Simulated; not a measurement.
# C$_{3}$H$_{8}$LiSi (charge +1): what the fields show

The calculation's input:

```
basis:
  gaussian:
    orbitals: def2-TZVPD
crystal:
  periodic: [false, false, false]
  atoms:
    - {symbol: C, position_ang: [0.317324, 1.574492, -1.007353]}
    - {symbol: C, position_ang: [1.382852, 0.724279, -1.119061]}
    - {symbol: C, position_ang: [1.409558, -0.735461, -0.805198]}
    - {symbol: Li, position_ang: [-0.632712, 0.688047, -2.824357]}
    - {symbol: Si, position_ang: [-1.407215, 1.143790, -0.333701]}
    - {symbol: H, position_ang: [0.513649, 2.644460, -1.216665]}
    - {symbol: H, position_ang: [2.350378, 1.153119, -1.446450]}
    - {symbol: H, position_ang: [1.857804, -1.324593, -1.633764]}
    - {symbol: H, position_ang: [0.422103, -1.161634, -0.535589]}
    - {symbol: H, position_ang: [2.090736, -0.904723, 0.058664]}
    - {symbol: H, position_ang: [-1.414601, 0.088861, 0.723430]}
    - {symbol: H, position_ang: [-2.166216, 2.384514, -0.003484]}
    - {symbol: H, position_ang: [-2.105712, 0.520102, -1.563166]}
total_charge: 1
hamiltonian:
  xc: {name: PBE0}
output: {forces: true, orbitals: {seedname: orbitals}}
```

Launched as:

```sh
dft run input.yaml --threads 2 --pin off --max-ram 4350MiB --events-out events.jsonl --progress --plain --runs-dir runs
```

Geometry: PBE-D3(BJ)/def2-SVP.

Level of theory: isolated molecule in a Gaussian basis; Kohn-Sham density functional theory, functional PBE0.

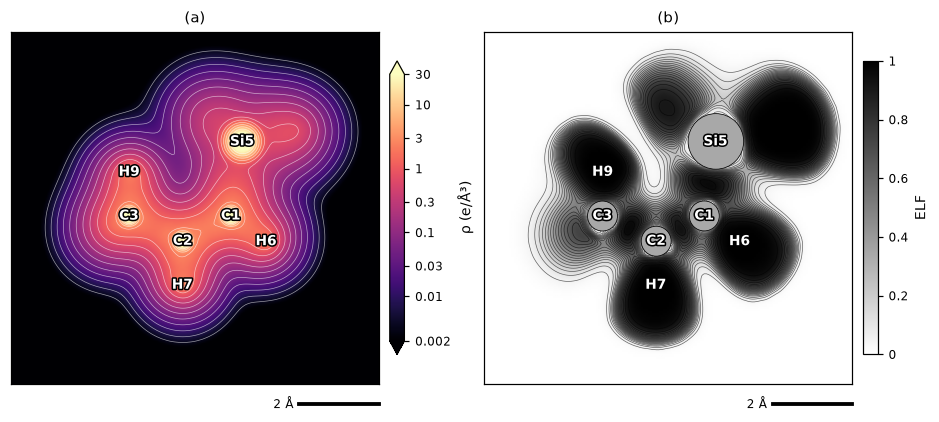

Figure 1. (a) electron density; (b) electron localisation function on the plane of atoms C1, C2 and C3. Grey discs cover the atomic cores in the ELF map.

Q: What do the fields say about this system?

A: The section cuts through C, Si and H sites. C–C (1.37 Å): the density is about 2.2 e/Å³ at the midpoint; the ELF peaks at about 0.95 between the atoms (a covalent bond). C–Si (1.90 Å): ρ at the midpoint is about 0.91 e/Å³; the ELF peaks at about 0.95 between the atoms: localised, covalent bonding. C–H (1.11 Å): ρ is about 1.9 e/Å³ halfway; the ELF climbs to about 1 towards the hydrogen, as it does in any bond to H: a covalent bond by its length. C–C (1.49 Å): ρ at the midpoint is about 1.8 e/Å³; the ELF peaks at about 0.95 between the atoms; a shared electron pair.

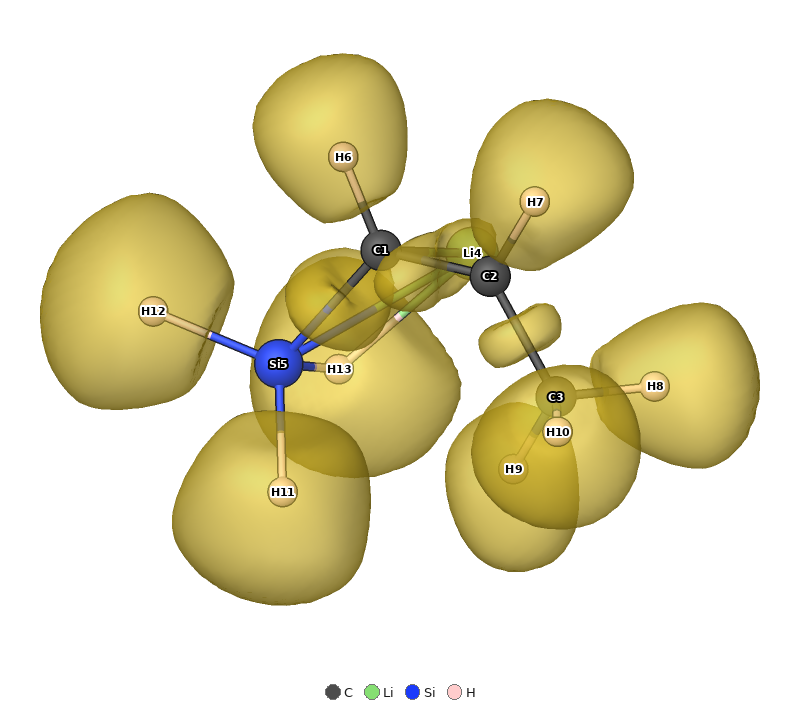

Figure 2. Isosurface of the electron localisation function at 0.8 (yellow), seen at a tilt. Core shells and regions of very low density are left out.

Q: Identify the bonds, lone pairs and shells in this picture.

A: At this value the surface marks out two regions between bonded C–C atoms (shared pairs), one region between bonded C–Si atoms (shared pairs) and eight regions around hydrogen nuclei.

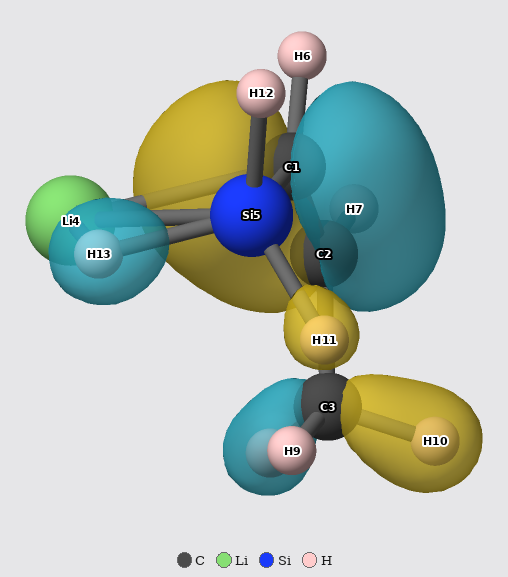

Figure 3. The HOMO at ±0.15 Å⁻³ᐟ² (yellow and cyan are the two phases), seen at an oblique angle.

Q: Where does this orbital lie, and at what energy?

A: It lies mainly on C1 (about 35 %), C2 (about 25 %) and C3 (about 10 %); π-bonding across C1–C2. Its energy is −12.61 eV.

The run behind this (13 atoms in its input) needed 16 s (wall time) on 2 threads of Arm Neoverse N1. The host was shared with other jobs. The program was a development build.
